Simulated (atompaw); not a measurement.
Pseudopotential generation for Ho

System: holmium (Ho, Z = 67), core [Xe], reference valence 4f11 5d0 6s2 6p0, valence charge 13.
Method: PAW (atompaw) potential, PBE, scalar-relativistic, made with atompaw 4.2.0.5.

### The input
```
Ho 67
GGA-PBE scalarrelativistic loggrid 2001 logderivrange -2 5 176
6 6 5 4 0 0
6 1 0
5 2 0
4 3 11
0 0 0
c
c
c
c
c
v
c
c
c
c
v
c
c
v
v
3
3.00 2.75 2.15 2.14
y
1.35
n
y
0.25
n
y
2.25
n
y
0.2
n
custom rrkj vanderbiltortho besselshape
4 0.5 ultrasoft
3.00
3.00
3.00
3.00
3.00
3.00
1.45
1.45
```

The lines that ask for output files, and the closing END, are left off the end of the input.

Launched with:
```bash
atompaw < Ho.input > Ho.log
```

### Log
```
 Completed calculations for Ho (AE)

 Exchange-correlation type: GGA, Perdew-Burke-Ernzerhof

 Radial integration grid is logarithmic
 r0 =   1.0133651E-04 h =   6.7895459E-03   n =      2001 rmax =   8.0000000E+01

 Scalar relativistic calculation

 AEatom converged in 224 iterations
   nz     =  67.00
   delta  =       6.080373960308E-16

 All Electron Orbital energies:
  n  l      occupancy      energy
  1  0      2.0000000E+00 -4.0792455E+03
  2  0      2.0000000E+00 -6.8231163E+02
  3  0      2.0000000E+00 -1.5239039E+02
  4  0      2.0000000E+00 -3.0100072E+01
  5  0      2.0000000E+00 -3.7027519E+00
  6  0      2.0000000E+00 -2.7849772E-01
  2  1      6.0000000E+00 -6.0441301E+02
  3  1      6.0000000E+00 -1.2859029E+02
  4  1      6.0000000E+00 -2.2269702E+01
  5  1      6.0000000E+00 -1.9012970E+00
  6  1      0.0000000E+00 -8.4295771E-02
  3  2      1.0000000E+01 -9.8415010E+01
  4  2      1.0000000E+01 -1.1697802E+01
  5  2      0.0000000E+00 -7.6655380E-02
  4  3      1.1000000E+01 -2.3117219E-01

 Total energy
   Total                    :   -25232.69577491096788

 ---
 Completed calculations for Ho (SC)

 Exchange-correlation type: GGA, Perdew-Burke-Ernzerhof

 Radial integration grid is logarithmic
 r0 =   1.0133651E-04 h =   6.7895459E-03   n =      2001 rmax =   8.0000000E+01

 Scalar relativistic calculation

 SCatom converged in   4 iterations
   nz     =  67.00
   delta  =       3.499887007599E-15

 Valence Electron Orbital energies:
  n  l      occupancy      energy
   6  0      2.0000000E+00 -2.7849772E-01
   6  1      0.0000000E+00 -8.4295775E-02
   5  2      0.0000000E+00 -7.6655380E-02
   4  3      1.1000000E+01 -2.3117219E-01

 Total energy
   Total                    :   -25232.69577495198610
   Valence                  :     -648.69219013429404

 PAW parameters:
       lmax =            3
         rc =    3.0121183536756688
        irc =         1518
   rc_shape =    2.7576432014777938
    rc_vloc =    2.1596422353079334
    rc_core =    2.1450282246445354
   Vloc: Non norm-conserving form with l= 4;e=   5.0000E-01
   Projector type: RRKJ pseudization + Vanderbilt ortho.
   Bessel compensation charge shape zeroed at   2.7576E+00

 Number of basis functions     8
 No.   n  nodes  l      Energy         Cp coeff         Occ
  1    6    5    0   -0.2784977E+00  0.8580264E+02  0.2000000E+01
  2  999    6    0    0.1350000E+01  0.1181269E+01  0.0000000E+00
  3    6    4    1   -0.8429577E-01  0.1967873E+04  0.0000000E+00
  4  999    5    1    0.2500000E+00  0.1295042E+03  0.0000000E+00
  5    5    2    2   -0.7665538E-01  0.2884736E+01  0.0000000E+00
  6  999    3    2    0.2250000E+01 -0.2467744E+00  0.0000000E+00
  7    4    0    3   -0.2311722E+00 -0.1008920E+03  0.1100000E+02
  8  999    1    3    0.2000000E+00 -0.2964829E+03  0.0000000E+00

 Eigenvalues of overlap operator (in the basis of projectors):
    1        8.05812479E-02
    2        2.75674099E+00
    3        4.18549012E+00
    4        4.73214871E+00
    5        1.34447741E+02
    6        1.41096136E+02
    7        3.33911657E+04
    8        1.75814231E+05

 Orbital leakage outside PAW augmentation regions
   orb  is_core?  %out_of_sphere
   1 0    T           0.00
   2 0    T          -0.00
   3 0    T           0.00
   4 0    T           0.00
   5 0    T           0.20
   6 0    F          75.73
   2 1    T          -0.00
   3 1    T          -0.00
   4 1    T           0.00
   5 1    T           1.61
   6 1    F          94.11
   3 2    T           0.00
   4 2    T           0.00
   5 2    F          52.74
   4 3    F           0.84

 Summary of PAW energies
   Total valence energy     :   -648.69219183494590
   Smooth energy            :     35.42381865571829
   One center               :   -684.11601049066417
   Smooth kinetic           :     48.49182633773908
   Vloc energy              :     -5.52455973795332
   Smooth exch-corr         :    -11.48120498613213
   One-center xc            :   -529.00965252299102
```

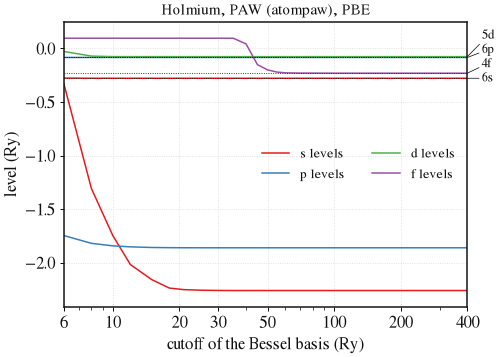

Figure 1. The pseudo-atom Hamiltonian at the reference potential is diagonalised in spherical Bessel functions (20 bohr box) up to the cutoff. Curves: the lowest levels of each channel that holds a bound state. Dotted lines: the all-electron valence levels.

- Ghost states: below the valence levels: s at -30.8 eV, p at -25.3 eV. A ghost is a state of the pseudo-atom that lies below a valence level of its channel, or is bound in a channel without one, and matches no all-electron valence level; bound levels above the valence ones can be real empty states. The p ghost lies close to the 5p core level of the all-electron atom (-1.90 Ry), so the potential binds a state that should have stayed in the core. In Ry: s -2.26, p -1.86.
- Onset of the ghost: the lowest s curve lies clearly below the lowest valence level of its channel from about 8 Ry on and ends at -2.26 Ry.
- All-electron valence levels: 6s: -0.28 Ry; 6p: -0.08 Ry; 5d: -0.08 Ry; 4f: -0.23 Ry.

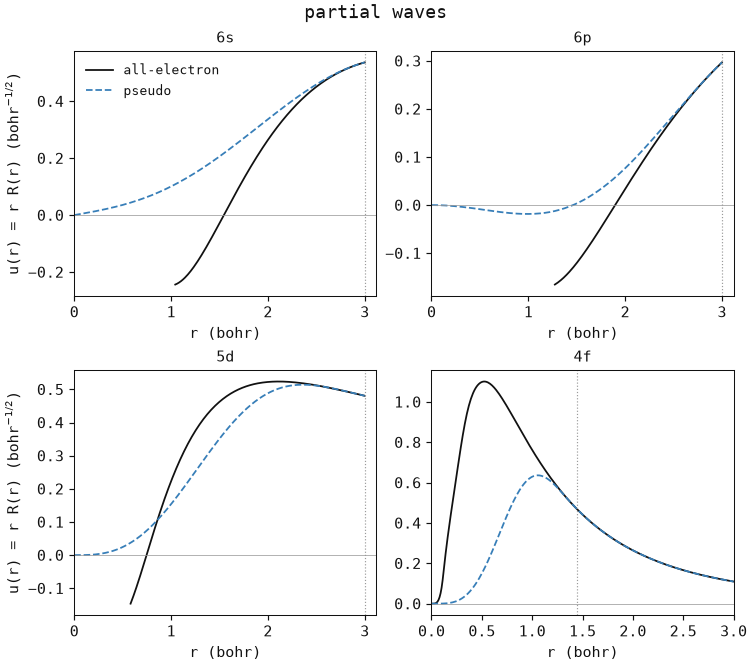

Figure 2. Pseudo-waves (dashed) against the all-electron radial functions (solid). Dotted lines mark the matching radii. The innermost oscillations of some all-electron curves aren't drawn. Pseudo-waves: 6s has no node; 6p has a node at about 1.5 bohr; 5d has no node; 4f has no node. The node in 6p is a flaw: the lowest valence state of a channel should be nodeless.

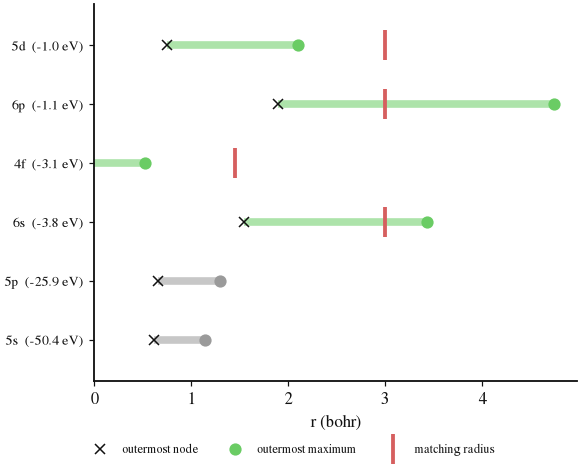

Figure 3. Outer shells of the all-electron reference atom: each bar runs from the outermost node (or the nucleus) to the outermost maximum of u(r); the tick is the radius chosen for the pseudo-wave. Shells without a tick have no pseudo-wave of their own. Levels, nodes and maxima are from ld1.x, scalar-relativistic.

- Radii against the shells: 6s: 3.00 bohr, between node and maximum; 4f: 1.45 bohr, outside the maximum; 6p: 3.00 bohr, between node and maximum; 5d: 3.00 bohr, outside the maximum.

### Summary

- outcome: generated, with a ghost state
- cutoffs needed: 90 Ry and 140 Ry (the cutoffs, on a coarse ladder, from which the occupation-weighted sum of valence levels, in a spherical-Bessel basis at the reference potential, stays within 10 and 1 mRy of its value at 400 Ry); ghost states and empty shells don't enter this sum
- ghost test: ghost states below the valence levels: s at -30.8 eV, p at -25.3 eV (spherical-Bessel basis up to 400 Ry, 20 bohr box)
- lowest eigenvalue of the overlap operator S in a Bessel basis (separate test): 0.55 (s channel)
- overlap eigenvalues printed by atompaw (projector basis): 0.0806, 2.76, 4.19, 4.73, 134, 141, 3.34e+04, 1.76e+05
- share of each valence orbital outside the PAW sphere: 6s 76 %, 6p 94 %, 5d 53 %, 4f 1 %
- range over which the phases arctan(r u′/u) at the test radius agree within 0.05 rad (a looser test near the poles than one of phase shifts): s: up to about 3.6 Ry; d: over the whole range computed; f: up to about 5.0 Ry; p: not judged, the stored energies step over a narrow level
- valence energy, all-electron and PAW: −648.6922 and −648.6922 Ry
- hardware: 1 CPU thread, shared host
- wall time: 1.9 min

### Notes

The potential has a bound ghost state, so it can't be used as it stands. The largest overlap eigenvalue is huge, which shows projectors of very large norm; these can arise where the partial waves of a channel are much alike inside the sphere.
